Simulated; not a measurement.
# Fe2CuN2: a trial structure relaxed, part 3 of 3

Aim: relax Fe2CuN2 from this start, NaSn2As2 type (R-3m, No. 166), and see where it ends.

DFT PBE, scalar-relativistic, plane waves, PAW. The steps go on from the part before.

### Step 4. Full relaxation

File input.yaml:

```yaml
crystal:
  lattice:
    - [1.39216823, 0.8037687023, 7.1675779633]
    - [-1.39216823, 0.8037687023, 7.1675779633]
    - [0.0, -1.6075374047, 7.1675779633]
  atoms:
    - { symbol: Fe, position: [0.2171061886, 0.2171061886, 0.2171061886], spin: 1.44 }
    - { symbol: Fe, position: [0.7828938114, 0.7828938114, 0.7828938114], spin: 1.44 }
    - { symbol: Cu, position: [0.0, 0.0, 0.0] }
    - { symbol: "N", position: [0.4065749967, 0.4065749967, 0.4065749967] }
    - { symbol: "N", position: [0.5934250033, 0.5934250033, 0.5934250033] }
basis:
  ecutwfc: 420
kpoints:
  mp_grid: { grid: [18, 18, 18] }
hamiltonian:
  xc: pbe
scf:
  occupations: { method: gaussian, width: 0.1 }
output:
  forces: true
  stress: true
  eigenvalues: true
  populations: true
magnetization:
  spin_polarized: true
relax:
  adjacent_minimum: "off"
  f_tol: 0.01
  max_steps: 80
  cell: { stress_tol: 0.05 }
```

The run is started by

```console
$ dft run input.yaml --threads 1 --pin off --max-ram 2560MiB --backend cpu --events-out ev --progress --plain --runs-dir out
```

Standard output:

```text
Warning: RAYON_NUM_THREADS=1 ignored (pool sized by the plan → 1); use --threads N
basis.fft_grid_basis auto: the FFT boxes are laid along the combinations [[1, 0, -1], [0, 1, -1], [0, 0, 1]] of the cell's own vectors, 2.784, 2.784 and 7.346 Å long. The dense box has 20×20×50 points. Along the cell's own vectors, as sized, it would have 50×50×50, 6.25 times as many. Of the 12 symmetry operations that the crystal satisfies within crystal.symmetry.tolerance (time reversal apart; of a slab, those that keep its plane) the dense box along the cell's own vectors carries 12, and the one as laid loses 8 of those. basis.fft_grid_basis: typed keeps the cell's own vectors: state it where this run's energies or levels are differenced outside the engine with another run's, or held beside a run that keeps those vectors.
Engine: dft, aarch64-unknown-linux-gnu
Pseudopotentials: kind: paw
Pseudopotential: Fe, paw, valence charge 16, recommended cutoff 420 eV (normal), Fe.paw
Pseudopotential: Cu, paw, valence charge 19, recommended cutoff 420 eV (normal), Cu.paw
Pseudopotential: N, paw, valence charge 5, recommended cutoff 420 eV (normal), N.paw
Functional definition: PBE
  parameter kappa = 0.804
  parameter beta = 0.06672455060314922
  exchange = pbe_x(kappa = kappa, mu = beta*pi^2/3)
  correlation = pbe_c(beta = beta)
Crystal: 5 atoms, lattice volume = 48.122 Å³
Basis set: ecut = 420 eV, 947 PW (Γ), FFT grids on a1−a3, a2−a3, a3, exchange–correlation on 40×40×100 points (8 copies of the dense FFT grid, shifted against one another)
Bands: 39, of which v1, the nominal top of the filled ones, is band 31 counted from 1 (30 counted from 0)
Symmetry: 12 space group operations
Space group: R-3m (ITA 166), of the structure as read, at distance tolerance 3.6e-5 Å
Magnetic group: BNS 166.97 (UNI 1327), of the structure as read, at distance tolerance 3.6e-5 Å
k-points: 580 of 5832
Non-local potential: Fe, projectors of the file, l = 0: 3, l = 1: 2, l = 2: 3, l = 3: 1
Non-local potential: Cu, projectors of the file, l = 0: 3, l = 1: 2, l = 2: 3, l = 3: 1
Non-local potential: N, projectors of the file, l = 0: 2, l = 1: 2, l = 2: 1
PAW form: soft (Blöchl's): semilocal exchange-correlation on the pseudo side does not see the compensation charge
PAW one-centre angular grid: Fe, 590 points (default); XC on 64 Gauss nodes
PAW one-centre angular grid: Cu, 590 points (default); XC on 64 Gauss nodes
PAW one-centre angular grid: N, 110 points (default); XC on 64 Gauss nodes
Initial density: superposition of atomic densities (chi_scale 0.1, normalization cell, long waves kept (reshape's long-wave potential 0.63 eV rms))
Starting moments: Σ|m| = 2.88 μB on 2 of 5 sites
Initial wavefunctions: pseudopotential atomic-orbital guess
Functional: x = pbe(κ = 0.804, μ = 0.2195149727645171), c = pbe(β = 0.06672455060314922)
SCF iter   1: F=—  HF=-16352.029146 eV  |F-HF|=—  |Δ(HF+E_count)|=         —  Δρ=2.36e-1 (↑2.36e-1 ↓2.21e-1)  dr2=1.54e2  dr2_m=9.34e-2  M=2.519 μB ∫|m|=2.794 μB  β_m=0.30  ethr=3.10e-3  ⟨swp⟩=5.7  Hψ=144272  notcnv=0
Mixer restart at iter 1: flushing history
preconditioner: auto → Kerker (q_TF=auto, 2.838 Å⁻¹)  [metal: Δε(μ)=0.001 eV  Ē_g=8.113 eV  σ=0.100 eV  W_gap=0.00  n_scr=18 (ndim 8)  ℏωp=32.6 eV  f_vac=0.000  D(μ)=9.24/eV (n_scr^D=174)]
spin=Collinear: Kerker preconditioning applied to the charge; magnetization (m = ρ↑ − ρ↓) channel mixes plain (no charge-response kernel on spin).
SCF iter   2: F=—  HF=-16358.574120 eV  |F-HF|=—  |Δ(HF+E_count)|=    6.54e0  Δρ=1.31e-1 (↑1.31e-1 ↓1.30e-1)  dr2=1.68e1  dr2_m=1.31e-1  M=2.880 μB ∫|m|=3.005 μB  β_m=0.25  ethr=3.10e-3  ⟨swp⟩=3.2  Hψ=123531  notcnv=0  defer=2175
SCF iter   3: F=—  HF=-16353.011222 eV  |F-HF|=—  |Δ(HF+E_count)|=    5.56e0  Δρ=5.37e-2 (↑5.37e-2 ↓4.98e-2)  dr2=5.70e0  dr2_m=7.43e-2  M=2.808 μB ∫|m|=2.956 μB  β_m=0.49  ethr=3.10e-3  ⟨swp⟩=3.1  Hψ=109816  notcnv=0  defer=2869
SCF iter   4: F=—  HF=-16353.093492 eV  |F-HF|=—  |Δ(HF+E_count)|=   8.23e-2  Δρ=9.01e-2 (↑9.01e-2 ↓8.93e-2)  dr2=2.85e1  dr2_m=1.40e-2  M=2.542 μB ∫|m|=2.747 μB  β_m=0.44  ethr=3.10e-3  ⟨swp⟩=3.0  Hψ=101842  notcnv=0  defer=2703  recentre
SCF iter   5: F=—  HF=-16352.651999 eV  |F-HF|=—  |Δ(HF+E_count)|=   4.41e-1  Δρ=3.44e-2 (↑3.44e-2 ↓3.38e-2)  dr2=1.37e0  dr2_m=8.57e-3  M=2.715 μB ∫|m|=2.894 μB  β_m=0.45  ethr=3.10e-3  ⟨swp⟩=2.2  Hψ=74720  notcnv=0  defer=2411
SCF iter   6: F=—  HF=-16352.301366 eV  |F-HF|=—  |Δ(HF+E_count)|=   3.51e-1  Δρ=1.68e-2 (↑1.65e-2 ↓1.68e-2)  dr2=3.26e-1  dr2_m=1.73e-3  M=2.680 μB ∫|m|=2.879 μB  β_m=0.62  ethr=2.25e-3  ⟨swp⟩=2.0  Hψ=73502  notcnv=0  defer=2524
SCF iter   7: F=—  HF=-16352.281908 eV  |F-HF|=—  |Δ(HF+E_count)|=         —  Δρ=1.97e-2 (↑9.61e-3 ↓1.97e-2)  dr2=3.63e-1  dr2_m=2.54e-2  M=2.833 μB ∫|m|=3.040 μB  β_m=0.62  ethr=5.35e-4  ⟨swp⟩=2.0  Hψ=66276  notcnv=0  defer=2524
Mixer restart at iter 7: flushing history
SCF iter   8: F=—  HF=-16352.360165 eV  |F-HF|=—  |Δ(HF+E_count)|=   7.83e-2  Δρ=1.71e-2 (↑1.71e-2 ↓1.54e-2)  dr2=3.30e-1  dr2_m=5.51e-3  M=2.831 μB ∫|m|=3.040 μB  β_m=0.48  ethr=5.35e-4  ⟨swp⟩=2.7  Hψ=82615  notcnv=0  defer=2521
SCF iter   9: F=—  HF=-16352.310919 eV  |F-HF|=—  |Δ(HF+E_count)|=   4.92e-2  Δρ=8.78e-3 (↑6.27e-3 ↓8.78e-3)  dr2=7.33e-2  dr2_m=1.13e-2  M=2.884 μB ∫|m|=3.096 μB  β_m=0.51  ethr=5.35e-4  ⟨swp⟩=2.0  Hψ=70517  notcnv=0  defer=2530
SCF iter  10: F=—  HF=-16352.308347 eV  |F-HF|=—  |Δ(HF+E_count)|=   2.57e-3  Δρ=4.84e-3 (↑1.34e-3 ↓4.84e-3)  dr2=1.46e-2  dr2_m=2.25e-3  M=2.900 μB ∫|m|=3.114 μB  β_m=0.48  ethr=1.20e-4  ⟨swp⟩=2.0  Hψ=67064  notcnv=0  defer=2531
SCF iter  11: F=—  HF=-16352.307099 eV  |F-HF|=—  |Δ(HF+E_count)|=   1.25e-3  Δρ=2.28e-3 (↑2.07e-3 ↓2.28e-3)  dr2=6.43e-3  dr2_m=1.67e-5  M=2.915 μB ∫|m|=3.134 μB  β_m=0.74  ethr=2.40e-5  ⟨swp⟩=2.1  Hψ=70977  notcnv=0  defer=2528
SCF iter  12: F=—  HF=-16352.307711 eV  |F-HF|=—  |Δ(HF+E_count)|=   6.13e-4  Δρ=7.73e-4 (↑7.73e-4 ↓6.84e-4)  dr2=5.89e-4  dr2_m=1.78e-5  M=2.908 μB ∫|m|=3.127 μB  β_m=0.65  ethr=1.05e-5  ⟨swp⟩=1.0  Hψ=47867  notcnv=0  defer=2525
SCF iter  13: F=—  HF=-16352.307700 eV  |F-HF|=—  |Δ(HF+E_count)|=   1.15e-5  Δρ=1.43e-4 (↑1.43e-4 ↓1.01e-4)  dr2=7.26e-6  dr2_m=3.62e-6  M=2.908 μB ∫|m|=3.128 μB  β_m=0.82  ethr=9.65e-7  ⟨swp⟩=2.3  Hψ=55907  notcnv=0  defer=2525
SCF iter  14: F=—  HF=-16352.307691 eV  |F-HF|=—  |Δ(HF+E_count)|=   8.64e-6  Δρ=8.85e-5 (↑3.69e-5 ↓8.85e-5)  dr2=5.57e-6  dr2_m=5.02e-7  M=2.909 μB ∫|m|=3.129 μB  β_m=0.91  ethr=1.19e-8  ⟨swp⟩=2.0  Hψ=75821  notcnv=0  defer=2525
SCF iter  15: F=—  HF=-16352.307692 eV  |F-HF|=—  |Δ(HF+E_count)|=   8.69e-7  Δρ=2.75e-5 (↑1.04e-5 ↓2.75e-5)  dr2=6.78e-7  dr2_m=5.62e-8  M=2.908 μB ∫|m|=3.128 μB  β_m=0.96  ethr=9.13e-9  ⟨swp⟩=2.1  Hψ=58703  notcnv=0  defer=2525
SCF iter  16: F=—  HF=-16352.307692 eV  |F-HF|=—  |Δ(HF+E_count)|=   4.43e-8  Δρ=1.06e-5 (↑6.84e-6 ↓1.06e-5)  dr2=1.09e-7  dr2_m=3.67e-9  M=2.908 μB ∫|m|=3.128 μB  β_m=0.98  ethr=1.11e-9  ⟨swp⟩=2.1  Hψ=59573  notcnv=0  defer=2525
SCF iter  17: F=—  HF=-16352.307692 eV  |F-HF|=—  |Δ(HF+E_count)|=   9.33e-9  Δρ=2.06e-6 (↑1.39e-6 ↓2.06e-6)  dr2=7.07e-9  dr2_m=5.56e-10  M=2.908 μB ∫|m|=3.128 μB  β_m=0.93  ethr=1.79e-10  ⟨swp⟩=2.0  Hψ=57396  notcnv=0  defer=2525
SCF iter  18: F=-16352.307692 eV  HF=-16352.307692 eV  |F-HF|=1.74e-8  |Δ(HF+E_count)|=  4.80e-10  Δρ=3.28e-6 (↑2.15e-6 ↓3.28e-6)  dr2=1.77e-8  dr2_m=2.01e-10  M=2.908 μB ∫|m|=3.128 μB  ethr=1.16e-11  ⟨swp⟩=7.5  Hψ=162563  notcnv=0
SCF 1 converged in 18 iterations: F = -16352.307692 eV  dr2 = 1.77e-8
relax step   1: F+E_penalty+E_count = -16352.30769186 eV  Δ(F+E_penalty+E_count) = +0.000e0 eV  max|allowed force component| = 1.071e-1 eV/Å  Δτ_max = 0.0000 Å  P = -0.051 GPa  Ω = 48.122 Å³  (18 SCF iters, dr2 threshold 1.00e-7 eV, accepted)
[... from here on, the SCF cycles and remarks between the steps are left out ...]
relax step   2: F+E_penalty+E_count = -16352.30832522 eV  Δ(F+E_penalty+E_count) = -6.334e-4 eV  max|allowed force component| = 8.979e-2 eV/Å  Δτ_max = 0.0033 Å  P = -0.020 GPa  Ω = 48.147 Å³  energy of the carried Pulay correction = -7.934e-5 eV  (10 SCF iters, dr2 threshold 5.00e-7 eV, accepted)
relax step   3: F+E_penalty+E_count = -16352.30932175 eV  Δ(F+E_penalty+E_count) = -9.965e-4 eV  max|allowed force component| = 4.519e-3 eV/Å  Δτ_max = 0.0134 Å  P = -0.096 GPa  Ω = 48.401 Å³  energy of the carried Pulay correction = -8.961e-4 eV  (11 SCF iters, dr2 threshold 5.00e-7 eV, accepted)
relax step   4: F+E_penalty+E_count = -16352.30955213 eV  Δ(F+E_penalty+E_count) = -2.304e-4 eV  max|allowed force component| = 7.690e-3 eV/Å  Δτ_max = 0.0010 Å  P = +0.160 GPa  Ω = 48.329 Å³  energy of the carried Pulay correction = -6.647e-4 eV  (12 SCF iters, dr2 threshold 2.91e-8 eV, rejected (line search))
relax step   5: F+E_penalty+E_count = -16352.30944909 eV  Δ(F+E_penalty+E_count) = -1.273e-4 eV  max|allowed force component| = 9.964e-4 eV/Å  Δτ_max = 0.0010 Å  P = -0.009 GPa  Ω = 48.366 Å³  energy of the carried Pulay correction = -7.855e-4 eV  (14 SCF iters, accepted)
relax step   6: F+E_penalty+E_count = -16352.31037608 eV  Δ(F+E_penalty+E_count) = -9.270e-4 eV  max|allowed force component| = 5.826e-4 eV/Å  Δτ_max = 0.0000 Å  P = +0.019 GPa  Ω = 48.366 Å³  stress off target by 5.01e-2 GPa  SCF on the basis re-selected at this cell (its energy is not comparable with the rows above)  (11 SCF iters)
relax step   7: F+E_penalty+E_count = -16352.31035970 eV  Δ(F+E_penalty+E_count) = +1.638e-5 eV  max|allowed force component| = 1.904e-3 eV/Å  Δτ_max = 0.0004 Å  P = +0.016 GPa  Ω = 48.373 Å³  energy of the carried Pulay correction = -2.805e-5 eV  (9 SCF iters, dr2 threshold 6.28e-9 eV, accepted)
relax step   8: F+E_penalty+E_count = -16352.31038437 eV  Δ(F+E_penalty+E_count) = -2.467e-5 eV  max|allowed force component| = 1.871e-3 eV/Å  Δτ_max = 0.0000 Å  P = +0.016 GPa  Ω = 48.373 Å³  stress off target by 2.44e-2 GPa  SCF on the basis re-selected at this cell (its energy is not comparable with the rows above)  (7 SCF iters)
basis re-selected at this cell: Δ(F+E_penalty+E_count) = -2.467e-5 eV, ΔP = +0.000 GPa vs the last step (what re-selecting the basis moved, of the pressure what is left beyond the Pulay correction that the steps carried, after the strain that the cell walked since its last selection, with what the two solves' SCF thresholds leave and, on support functions, any second-order correction that the steps lacked; it is no measure of the basis error at this ecutwfc). This SCF's stress stands 2.44e-2 GPa from its target on what of the cell is left free (relax.cell.stress_tol is 5.00e-2 GPa) and its largest allowed force component is 1.87e-3 eV/Å (relax.f_tol is 1.00e-2 eV/Å): within both
SCF converged after 7 iterations
Magnetization: 2.9216 μB (31.9608 up, 29.0392 down)
Absolute magnetization: 3.1275 μB (∫|ρ↑−ρ↓|, with the PAW one-centre terms)
Spin contamination: 0.0894 ħ² per cell (⟨S²⟩ above its minimum at these occupations)
Per-site moments (μB) at R_I (Å): [(1.2919685280743678, 0.7626289612651521), (1.2919685280743685, 0.7626289612651532), (0.05928298420964284, 0.932761245872295), (0.00508724105680451, 0.7626289612651532), (0.005087241056804587, 0.7626289612651521)]
Free energy (F): -16352.310384 eV
Harris-Foulkes:  -16352.310384 eV  (|F-HF|=4.73e-11)
Internal energy: -16352.292760 eV  (E = F + TS)
E sigma→0 (E₀):  -16352.301572 eV
Entropy (-TS):   -0.017624 eV (-3.525 meV/atom)
Fermi energy:    15.939274 eV
--- Per-component energies (eV) ---
  E_band       = -831.859172
  E_kinetic    = 1259.585608
  E_local      = -9173.625957  (includes V_loc(G=0)·N_el)
  E_nonlocal   = 926.839665
  E_hartree    = 3910.748004
  E_xc         = -443.172562
  E_vxc        = -569.016450  (∫ρ·V_xc dr)
  E_paw        = -4654.597501  (= ΣΔE_a)
  E_vpaw       = -1097.140179  (= ΣTr[D̂ρ^β])
  E_aug_tail   = 0.002143  (compensation charges beyond the density's cutoff)
  E_ewald      = -8178.072160
  E_smearing   = -0.017624  (= −TS)
  E_closure    = 0.000000  (closes the sum)
  Σ components = -16352.310384   (vs F -16352.310384, Δ=0.00e0)
--- Forces (eV/Å), atoms counted from 1 ---
  atom   1  Fe     0.00000000    -0.00000000     0.00014647
  atom   2  Fe    -0.00000000     0.00000000    -0.00014647
  atom   3  Cu     0.00000000     0.00000000    -0.00000000
  atom   4  N     -0.00000000     0.00000000    -0.00187114
  atom   5  N      0.00000000    -0.00000000     0.00187114
  max |Σ_I F_I| component: 2.17e-19 eV/Å
--- Stress (GPa, compression-positive) ---
        0.024415      -0.000000      -0.000000
       -0.000000       0.024415       0.000000
       -0.000000       0.000000      -0.000298
  P = ⅓ Tr σ = 0.0162 GPa (0.162 kbar)
--- Band table (eV; the first three rows and the last of 1160) ---
  k-point 0 ↑: bands = ["-96.3158", "-72.3633", "-72.3488", "-53.7575", "-53.7575", "-53.6330", "-38.4096", "-38.4096", "-38.3938", "-38.3938", "-38.3761", "-38.2837", "-1.0587", "-0.5108", "7.4106", "9.6022", "10.8188", "10.8188", "11.1044", "11.1044", "12.4202", "12.9354", "13.2246", "13.2246", "13.7145", "13.7145", "13.9625", "13.9625", "14.1889", "14.1889", "15.6866", "15.8698", "18.3267", "18.3267", "18.4137", "18.4137", "20.9520", "22.9595", "26.7216"]
[... 3 lines left out ...]
--- Relaxed structure (6 steps of the walk, 5 accepted, 2 SCFs on fresh bases) ---
  F+E_penalty+E_count = -16352.31038437 eV   max|allowed force component| = 1.871e-3 eV/Å   (the final SCF, on the basis selected at the relaxed cell)
  cell:  # Å, volume = 48.3733 Å³
    - [1.4002246798842264, 0.8084200958405551, 7.122295067936743]
    - [-1.4002246798842264, 0.8084200958405551, 7.122295067936743]
    - [-7.4960361133444576e-34, -1.6168401917307929, 7.122295067931104]
  atoms:
    - { symbol: Fe, position: [0.21738634470472795, 0.21738634470472795, 0.21738634470472798] }
    - { symbol: Fe, position: [0.7826136552952722, 0.7826136552952722, 0.7826136552952723] }
    - { symbol: Cu, position: [-5.042159653054948e-21, -5.042159653054452e-21, -5.0421596528488026e-21] }
    - { symbol: N, position: [0.407318496355857, 0.407318496355857, 0.40731849635585704] }
    - { symbol: N, position: [0.592681503644143, 0.592681503644143, 0.592681503644143] }
--- Löwdin populations: 5 sites ---
  site symbol       q [e]    m [muB]
     0     Fe     15.4416     1.4049
     1     Fe     15.4416     1.4049
     2     Cu     18.1887     0.0603
     3      N      5.7590     0.0345
     4      N      5.7590     0.0345
  spilling = 0.006721 (of n_electrons = 61.000000)
```

Wall time 26 min (1 thread of Arm Neoverse V1, shared host); peak memory 1.6 GiB.

The steps of the relaxation:

```
step  E - E(step 1) (eV/cell)  largest force component (eV/Å)  pressure (GPa)  volume (Å³)
   1                   0.0000                          0.1071           -0.05        48.12
   2                  -0.0006                          0.0898           -0.02        48.15
   3                  -0.0016                          0.0045           -0.10        48.40
   4                  -0.0019                          0.0077            0.16        48.33
   5                  -0.0018                          0.0010           -0.01        48.37
   6                  -0.0027                          0.0006            0.02        48.37
   7                  -0.0027                          0.0019            0.02        48.37
   8                  -0.0027                          0.0019            0.02        48.37
```

Step 1 is the start. Steps 6, 8 each repeat the geometry before them on a plane-wave basis chosen anew, so the energy can jump there without any move. Step 4 was tried and not accepted.

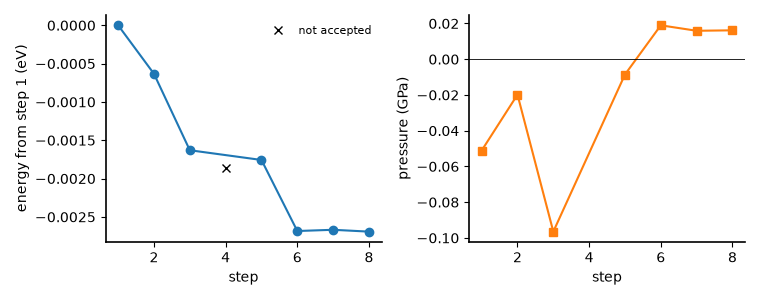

Energy and pressure along the relaxation.

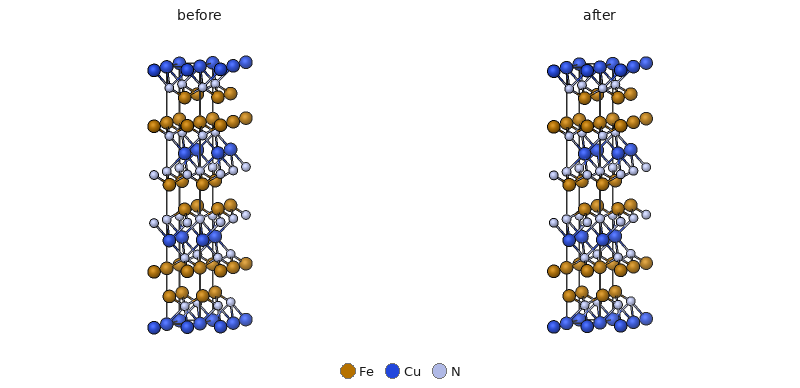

The structure before (left) and after (right) the relaxation, drawn at the same scale.

Lengths and angles in the start's conventional setting:

|  | before | after | change |
| --- | --- | --- | --- |
| a (Å) | 2.784 | 2.800 | +0.6 % |
| b (Å) | 2.784 | 2.800 | +0.6 % |
| c (Å) | 21.503 | 21.367 | -0.6 % |
| volume (Å³/atom) | 9.62 | 9.67 | +0.5 % |
| shortest distance (Å) | 1.854 | 1.849 | -0.3 % |
| space group (0.01 Å) | R-3m | R-3m | same |

Forces and stress were held to the start's 12 operations: a distortion of lower symmetry was not tested.

Per atom:

```
atom  moment in the atom's sphere (μB)  Löwdin electrons
 Fe1                              1.29             15.44
 Fe2                              1.29             15.44
 Cu3                              0.06             18.19
  N4                              0.01              5.76
  N5                              0.01              5.76
```

The Löwdin counts miss 0.41 of the 61 electrons, which the atomic orbitals do not span, so they are no charges.

### Step 5. Results

The summary covers parts 1 to 3. Changes of volume or cell count from the first structure of part 1.

Formation energies count from the elements, computed with the same settings in runs not shown here.

| quantity | value |
| --- | --- |
| cell (conventional) | a = 2.800 Å, b = 2.800 Å, c = 21.367 Å, α = 90.00°, β = 90.00°, γ = 120.00° |
| space group | R-3m (No. 166) |
| volume | 9.67 Å³/atom |
| gap on the mesh | none (metal) |
| formation energy from the elements | +0.374 eV/atom |
| largest moment | 1.29 μB |

What this shows: The space group stayed R-3m, and from the first guess the volume went from 11.04 to 9.67 Å³/atom. The formation energy of +0.37 eV/atom is positive, so the elements lie lower than this structure; another structure of the compound can lie lower.
